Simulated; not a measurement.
## Run report: Ru, single-point calculation

The run: single-point calculation of Ru (P6₃/mmc, 2 atoms in the cell). Method and program: DFT, PBEsol, plane waves, PAW, Ueff = 6 eV on Ru d, no spin polarisation.

The structure was built on a prototype by a generator; it need not be a known phase.

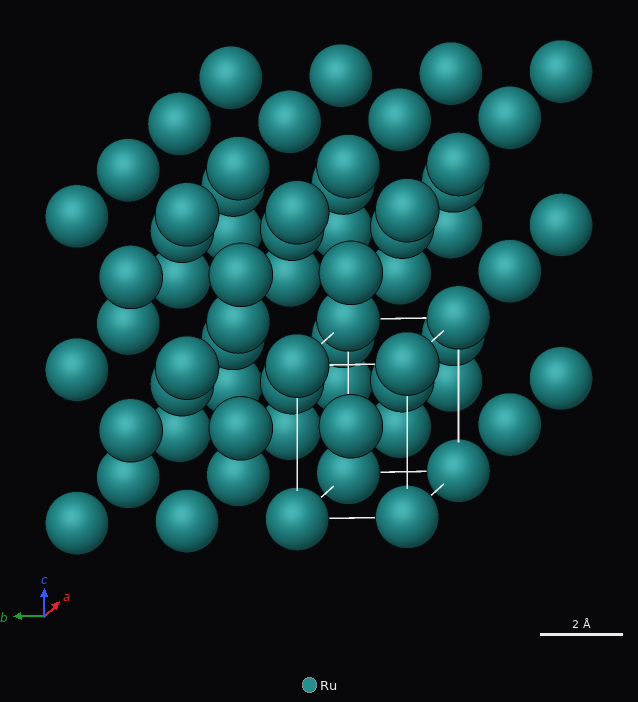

*The input geometry (spheres-only view of the cell of the calculation, repeated 3 × 3 × 2, seen at an oblique angle).*

Input
```yaml
crystal:
  lattice:
    - [2.6895079388, 2.9e-07, 0.0]
    - [-1.3447542205, 2.3291820537, 0.0]
    - [0.0, 0.0, 4.2519311349]
  atoms:
    - { symbol: Ru, position: [0.0, 0.0, 0.0] }
    - { symbol: Ru, position: [0.3333333333, 0.6666666667, 0.5] }
kpoints:
  mp_grid: { grid: [18, 18, 10] }
hamiltonian:
  xc: pbesol
  pseudopotentials: { kind: paw, source: dft }
  hubbard: { sites: [{ species: Ru, l: d, u_eff: 6.0 }], double_counting: fll }
scf:
  occupations: { method: gaussian, width: 0.1 }
output:
  forces: true
  eigenvalues: true
  stress: true
```

Run on 1 thread of Intel Xeon (Sapphire Rapids), 176 GiB of memory available, shared host.

Launched with:
```bash
dft run input.yaml --threads 1 --pin off --max-ram 2560MiB --backend cpu --events-out ev --progress --plain --runs-dir out
```

Log
```
Ru: projections on atomic orbitals take those of the free atom [Ar 3d10] 4s2 4p6 4d7 5s1, of charge +0.00 (hamiltonian.pseudopotentials.projection_atoms); the dataset's partial waves leave at most 4.4e-7 of an orbital's norm unspanned inside its sphere
Engine: dft, x86_64-unknown-linux-gnu
Pseudopotentials: kind: paw
Pseudopotential: Ru, paw, valence charge 16, recommended cutoff 660 eV (normal), Ru.paw
Functional definition: PBEsol
  exchange = pbesol_x
  correlation = pbesol_c
Crystal: 2 atoms, lattice volume = 26.636 Å³
Basis set: ecut = 660 eV, 1085 PW (Γ), exchange–correlation on 60×60×90 points (8 copies of the dense FFT grid, shifted against one another)
Bands: 20, of which v1, the nominal top of the filled ones, is band 16 counted from 1 (15 counted from 0)
Symmetry: 24 space group operations
Space group: P63/mmc (ITA 194), of the structure as read, at distance tolerance 3.0e-5 Å
k-points: 222 of 3240
Non-local potential: Ru, projectors of the file, l = 0: 3, l = 1: 2, l = 2: 2, l = 3: 2
PAW form: soft (Blöchl's): semilocal exchange-correlation on the pseudo side does not see the compensation charge
PAW frozen core: Ru, regenerated for the run's functional, and the local potential with it (the file was generated under x = pbe(κ = 0.804, μ = 0.2195149727645171), c = pbe(β = 0.06672455060314922))
PAW one-centre angular grid: Ru, 590 points (default); XC on 64 Gauss nodes
Initial density: superposition of atomic densities (chi_scale 0.1, normalization cell)
Initial wavefunctions: pseudopotential atomic-orbital guess
Functional: x = pbesol(κ = 0.804, μ = 0.12345679012345678), c = pbesol(β = 0.046)
SCF iter   1: F=—  HF=-11623.894750 eV  |F-HF|=—  |Δ(HF+E_count)|=         —  Δρ=1.13e-1  dr2=3.04e0  ethr=3.10e-3  ⟨swp⟩=4.7  Hψ=18964  notcnv=0
preconditioner: auto → none  [metal: Δε(μ)=0.006 eV  Ē_g=6.574 eV  σ=0.100 eV  W_gap=0.03  n_scr=8 (ndim 8)  ℏωp=28.8 eV  f_vac=0.000  D(μ)=1.63/eV (n_scr^D=22)  sad-step TF]
SCF iter   2: F=—  HF=-11623.017610 eV  |F-HF|=—  |Δ(HF+E_count)|=   8.77e-1  Δρ=4.88e-2  dr2=5.09e-1  ethr=3.10e-3  ⟨swp⟩=2.2  Hψ=9071  notcnv=0  defer=50
SCF iter   3: F=—  HF=-11622.887481 eV  |F-HF|=—  |Δ(HF+E_count)|=   1.30e-1  Δρ=6.11e-3  dr2=3.62e-3  ethr=1.59e-3  ⟨swp⟩=2.0  Hψ=6971  notcnv=0  defer=50
SCF iter   4: F=—  HF=-11622.890218 eV  |F-HF|=—  |Δ(HF+E_count)|=   2.74e-3  Δρ=8.89e-4  dr2=8.87e-5  ethr=1.13e-5  ⟨swp⟩=2.5  Hψ=7844  notcnv=0  defer=50
SCF iter   5: F=—  HF=-11622.890313 eV  |F-HF|=—  |Δ(HF+E_count)|=   9.47e-5  Δρ=3.04e-4  dr2=6.78e-6  ethr=2.77e-7  ⟨swp⟩=2.0  Hψ=7456  notcnv=0  defer=50
SCF iter   6: F=—  HF=-11622.890345 eV  |F-HF|=—  |Δ(HF+E_count)|=   3.24e-5  Δρ=8.35e-5  dr2=5.73e-7  ethr=2.12e-8  ⟨swp⟩=2.2  Hψ=7829  notcnv=0  defer=50
SCF iter   7: F=-11622.890347 eV  HF=-11622.890347 eV  |F-HF|=2.02e-8  |Δ(HF+E_count)|=   1.58e-6  Δρ=2.71e-5  dr2=9.94e-8  ethr=3.13e-10  ⟨swp⟩=7.1  Hψ=21705  notcnv=0
SCF 1 converged in 7 iterations: F = -11622.890347 eV  dr2 = 9.94e-8
  greatest PAW one-centre occupation: 0.954 electrons in one spin orbital (limit 2), on the Ru atom at site 1 (counted from 0), in its partial waves of l = 0
SCF converged after 7 iterations
Free energy (F): -11622.890347 eV
Harris-Foulkes:  -11622.890347 eV  (|F-HF|=2.02e-8)
Internal energy: -11622.880800 eV  (E = F + TS)
E sigma→0 (E₀):  -11622.885573 eV
Entropy (-TS):   -0.009547 eV (-4.774 meV/atom)
Fermi energy:    22.804701 eV
--- Per-component energies (eV) ---
  E_band       = -107.512943
  E_kinetic    = 1636.965853
  E_local      = -3430.570613  (includes V_loc(G=0)·N_el)
  E_nonlocal   = 1032.087403
  E_hartree    = 796.937514
  E_xc         = -578.564993
  E_vxc        = -707.679942  (∫ρ·V_xc dr)
  E_hubbard    = 11.889680  (on-site DFT+U / exact-exchange correction)
  E_vhub       = -19.867486  (the Hubbard potential's part of the band-sum identity)
  E_paw        = -6601.210839  (= ΣΔE_a)
  E_vpaw       = -212.325539  (= ΣTr[D̂ρ^β])
  E_aug_tail   = -0.000010  (compensation charges beyond the density's cutoff)
  E_ewald      = -4490.920955
  E_core_change = 0.506160  (= ΣΔE_core)
  E_smearing   = -0.009547  (= −TS)
  E_closure    = -0.000000  (closes the sum)
  Σ components = -11622.890347   (vs F -11622.890347, Δ=0.00e0)
--- Forces (eV/Å), atoms counted from 1 ---
  atom   1  Ru    -0.00000000    -0.00000000     0.00000000
  atom   2  Ru     0.00000000     0.00000000     0.00000000
  max |Σ_I F_I| component: 9.25e-18 eV/Å
--- Stress (GPa, compression-positive) ---
       -3.724078       0.000000       0.000000
        0.000000      -3.724078       0.000000
        0.000000       0.000000      -5.103396
  P = ⅓ Tr σ = -4.1839 GPa (-41.839 kbar)
--- Band table (eV; the first three rows and the last of 222) ---
  k-point 0: bands = ["-48.8664", "-48.6709", "-19.4720", "-18.4255", "-18.4255", "-18.2399", "-18.2399", "-18.2208", "15.7420", "16.4893", "20.0093", "20.0093", "20.3447", "20.7352", "20.7352", "21.2626", "21.2626", "23.9612", "23.9612", "25.1795"]
  k-point 1: bands = ["-48.8609", "-48.6751", "-19.4429", "-18.4210", "-18.4210", "-18.2533", "-18.2445", "-18.2445", "15.8572", "16.5402", "19.9363", "19.9363", "20.2854", "20.6638", "20.6638", "21.4290", "21.4290", "23.9709", "23.9709", "24.7632"]
  k-point 2: bands = ["-48.8451", "-48.6876", "-19.3583", "-18.4080", "-18.4080", "-18.3470", "-18.2578", "-18.2578", "16.1838", "16.6873", "19.8084", "19.8084", "20.1325", "20.4781", "20.4781", "21.8274", "21.8274", "23.7706", "23.9671", "23.9671"]
  k-point 221: bands = ["-48.6358", "-48.6358", "-19.2097", "-19.2097", "-18.9149", "-18.9149", "-18.4246", "-18.4246", "17.8925", "17.8925", "18.4083", "18.4083", "19.9263", "19.9263", "21.4838", "21.4838", "24.1184", "24.1184", "32.5518", "32.5518"]
Occupation matrices written to [file]
```

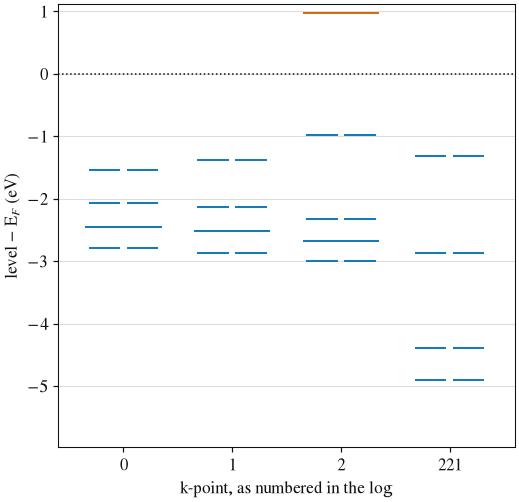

*Kohn–Sham levels near the Fermi level (dotted) at the few k-points that the log prints; levels within 0.02 eV of each other stand side by side.*

The system is metallic on the full mesh.

Results in brief

```csv
quantity,value
outcome,converged
space group (tolerance 0.01 Å),P6₃/mmc (194)
electrons treated,32
free energy,−11622.8903 eV
Fermi energy,22.805 eV
gap on the k-point mesh,none (metallic)
pressure,−4.18 GPa
largest force (length of the vector),under 0.001 eV/Å
wall time,17 s
peak memory,0.64 GiB
```

Remarks

Settings chosen away from the usual ones: hamiltonian.pseudopotentials set to {"kind": "paw", "source": "dft"}; hamiltonian.hubbard set to {"sites": [{"species": "Ru", "l": "d", "u_eff": 6.0}], "double_counting": "fll"}; basis.ecutwfc removed.
